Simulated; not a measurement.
A series of calculations on Si2NH9

## 1. Relaxation

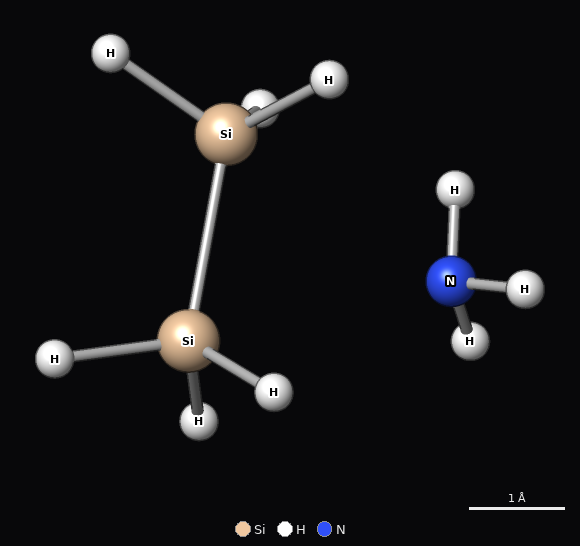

Starting structure of Si2NH9. A ball-and-stick model, seen at a tilt.

The run was meant to prepare an end point of a later path (reaction) calculation, from a guessed geometry; whether the relaxed structure still is that end point isn't judged here.

All numbers below come from RKS PBE/6-31G* in the program.

The input:
```yaml
crystal:
  periodic: [false, false, false]
  atoms:
    - { symbol: Si, position_ang: [0.372141, -0.079119, 0.061024] }
    - { symbol: Si, position_ang: [0.175087, -0.122384, 2.308089] }
    - { symbol: H, position_ang: [-0.685996, -1.25141, 2.81182] }
    - { symbol: H, position_ang: [1.511958, -0.324929, 2.982655] }
    - { symbol: H, position_ang: [-0.370437, 1.161179, 2.872928] }
    - { symbol: H, position_ang: [1.819956, -0.227419, -0.346354] }
    - { symbol: H, position_ang: [-0.095938, 1.219391, -0.526058] }
    - { symbol: H, position_ang: [-0.355239, -1.217844, -0.594822] }
    - { symbol: "N", position_ang: [-2.441593, 0.212758, 1.11281] }
    - { symbol: H, position_ang: [-3.035864, -0.46275, 0.618541] }
    - { symbol: H, position_ang: [-2.893164, 1.130949, 1.021254] }
    - { symbol: H, position_ang: [-2.486312, -0.038422, 2.122212] }
basis:
  gaussian: { orbitals: "6-31G*" }
hamiltonian:
  xc: pbe
relax:
  f_tol: 0.03
  max_steps: 50
output:
  orbitals: {}
```

Run as
```bash
dft run input.yaml --threads 1 --pin off --max-ram 2048MiB --backend cpu --events-out ev --progress --plain --runs-dir out
```

Where does the relaxation end?

Over 7 accepted moves (8 points after the start) the energy falls by 11.2 kJ/mol. Largest force component: 1.2 eV/Å at the start, 0.0016 eV/Å at the end. The line search rejected the trial step at point 3 of the run, counted from 0. The atom that moves furthest after the best rigid fit is H12 (0.46 Å). By element the largest moves are H 0.46 Å, Si 0.13 Å, N 0.07 Å. Some distances before and after: Si1–Si2 2.256 → 2.343 Å, N9–H12 1.041 → 1.026 Å, Si2–H3 1.507 → 1.502 Å. The run took 22 s on 1 thread of Arm Neoverse V2, on a shared host, peak memory 0.12 GiB.

Step by step:

```json
{"step": "0", "E − E(0), kJ/mol": "0.00", "largest force component, eV/Å": "1.1550", "note": ""}
{"step": "1", "E − E(0), kJ/mol": "-7.86", "largest force component, eV/Å": "0.6678", "note": ""}
{"step": "2", "E − E(0), kJ/mol": "-9.18", "largest force component, eV/Å": "0.5225", "note": ""}
{"step": "3", "E − E(0), kJ/mol": "-7.69", "largest force component, eV/Å": "1.1509", "note": "rejected"}
{"step": "4", "E − E(0), kJ/mol": "-10.75", "largest force component, eV/Å": "0.1311", "note": ""}
{"step": "5", "E − E(0), kJ/mol": "-11.08", "largest force component, eV/Å": "0.0218", "note": ""}
{"step": "6", "E − E(0), kJ/mol": "-11.13", "largest force component, eV/Å": "0.0351", "note": ""}
{"step": "7", "E − E(0), kJ/mol": "-11.14", "largest force component, eV/Å": "0.0404", "note": ""}
{"step": "8", "E − E(0), kJ/mol": "-11.16", "largest force component, eV/Å": "0.0016", "note": ""}
```

Final geometry:

```xyz
12

Si    0.3479   -0.0853    0.0594
Si    0.2602   -0.1384    2.4002
H    -0.5399   -1.3041    2.9073
H     1.6398   -0.2865    2.9961
H    -0.3070    1.1302    2.9703
H     1.7635   -0.2069   -0.4491
H    -0.1863    1.2070   -0.4907
H    -0.4175   -1.2223   -0.5560
N    -2.4694    0.1891    1.1678
H    -2.9083   -0.4317    0.4783
H    -2.7281    1.1453    0.8997
H    -2.9405    0.0036    2.0607
```

After the run, drawn alike:

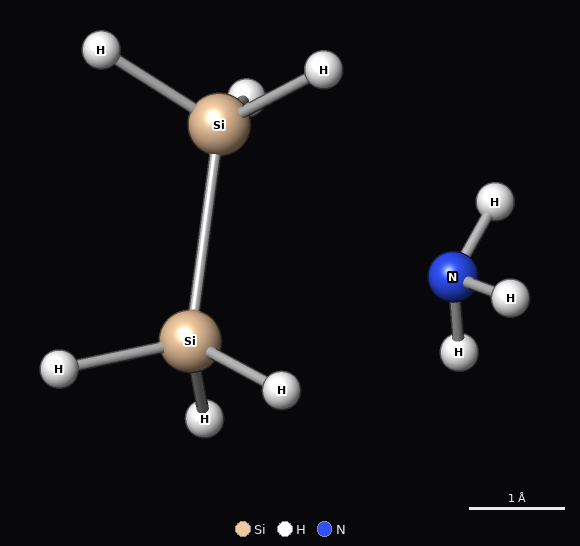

Limits of the set-up: the start holds two separate molecules, 2.3 Å apart at their closest, whose relative position is a soft coordinate and is computed without a dispersion correction.

## 2. Relaxation

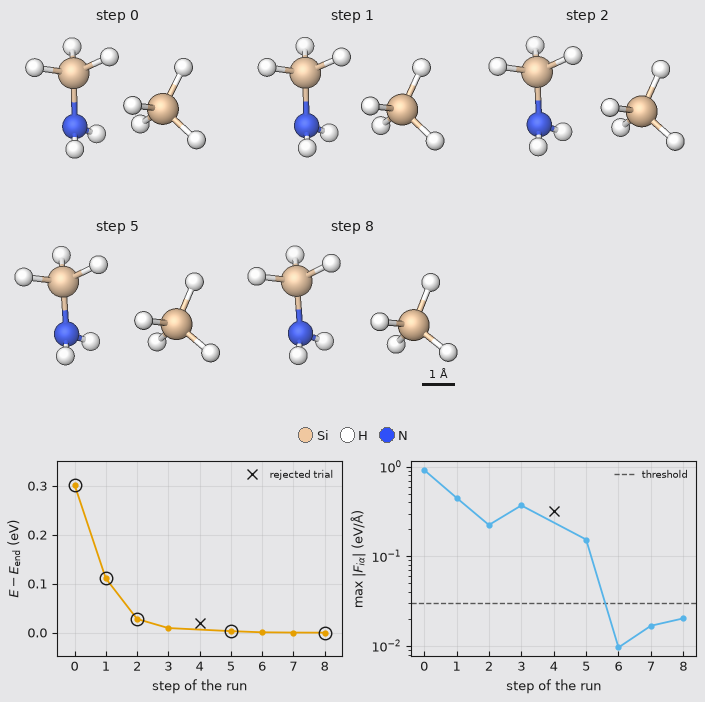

Frames of a relaxation of Si2NH9, marked on the history of the run. Style: ball-and-stick. Shown at a tilt.

The run was meant to prepare an end point of a later path (reaction) calculation, from a guessed geometry; whether the relaxed structure still is that end point isn't judged here.

Level of theory: RKS PBE/6-31G*. (no spin polarisation; force threshold 0.03 eV/Å; at most 50 steps)

### What happens along the run?

An H atom moves most after the best rigid fit: 0.76 Å. Largest moves by element: H 0.76 Å, Si 0.59 Å, N 0.36 Å. Some distances before and after: Si–Si 3.436 → 4.469 Å, N–Si 1.789 → 1.750 Å, H–Si 1.476 → 1.499 Å, H–Si 1.507 → 1.500 Å. After 7 accepted moves (8 points after the start) the energy has fallen by 0.302 eV. Largest force component: 0.92 eV/Å at the start, 0.02 eV/Å at the end. The line search rejected the trial step at point 4 of the run, counted from 0. From step 0 to 1: an H atom moves most (0.19 Å), energy −0.191 eV. From step 1 to 2: an H atom moves most (0.20 Å), energy −0.083 eV. From step 2 to 5: an H atom moves most (0.24 Å), energy −0.025 eV. From step 5 to 8: an H atom moves most (0.15 Å), energy −0.003 eV.

```json
{"step": "0", "E − E(0), eV": "0.0000", "largest force component, eV/Å": "0.9194", "note": ""}
{"step": "1", "E − E(0), eV": "-0.1913", "largest force component, eV/Å": "0.4499", "note": ""}
{"step": "2", "E − E(0), eV": "-0.2743", "largest force component, eV/Å": "0.2236", "note": ""}
{"step": "3", "E − E(0), eV": "-0.2928", "largest force component, eV/Å": "0.3694", "note": ""}
{"step": "4", "E − E(0), eV": "-0.2827", "largest force component, eV/Å": "0.3207", "note": "rejected"}
{"step": "5", "E − E(0), eV": "-0.2991", "largest force component, eV/Å": "0.1538", "note": ""}
{"step": "6", "E − E(0), eV": "-0.3015", "largest force component, eV/Å": "0.0096", "note": ""}
{"step": "7", "E − E(0), eV": "-0.3020", "largest force component, eV/Å": "0.0168", "note": ""}
{"step": "8", "E − E(0), eV": "-0.3022", "largest force component, eV/Å": "0.0203", "note": ""}
```

## 3. Path

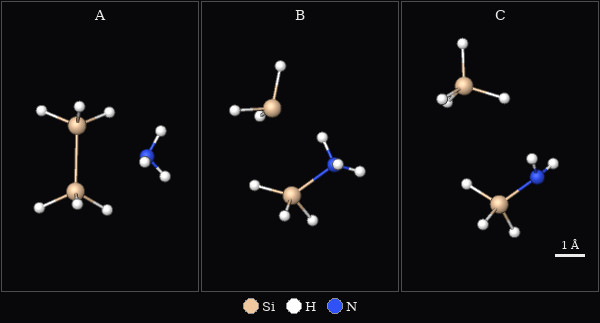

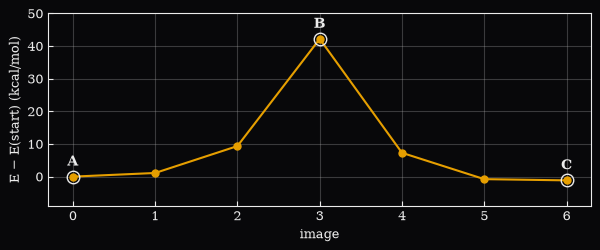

NEB run on Si2NH9, made up at the start of Si$_{2}$H$_{6}$ and NH$_{3}$. Images are numbered from 0 (start) to 6 (end). Frames A to C are images 0, 3, 6. A ball-and-stick model, seen at a tilt.

These are results of an electronic-structure code, RKS PBE/6-31G*, not measurements. Run with 5 movable images; climbing image; force threshold 0.05 eV/Å; iteration limit 60; starting path through a guess of the saddle point.

**Read off the barrier and say what moves.**

Breaking: H–N (1.03 → 3.32 Å), Si–Si (2.34 → 4.47 Å). Forming: N–Si (3.04 → 1.75 Å), H–Si (3.22 → 1.50 Å). The energy climbs by 42.2 kcal/mol to image 3 and then falls by 43.4 kcal/mol, so the end point sits at −1.1 kcal/mol. The band converged in 19 iterations. The largest component of the band force went from 8.9 to 0.029 eV/Å. The climbing image converged on the top of the path. Its vibrational analysis gives 2 imaginary modes over 30i cm⁻¹, so it isn't confirmed as a transition state.

Limits of the set-up: the start holds two separate molecules, 2.8 Å apart at their closest, whose relative position is a soft coordinate and is computed without a dispersion correction.

Cost: 3.6 min on 1 thread of Arm Neoverse V2, with other jobs on the host, peak memory 0.11 GiB.
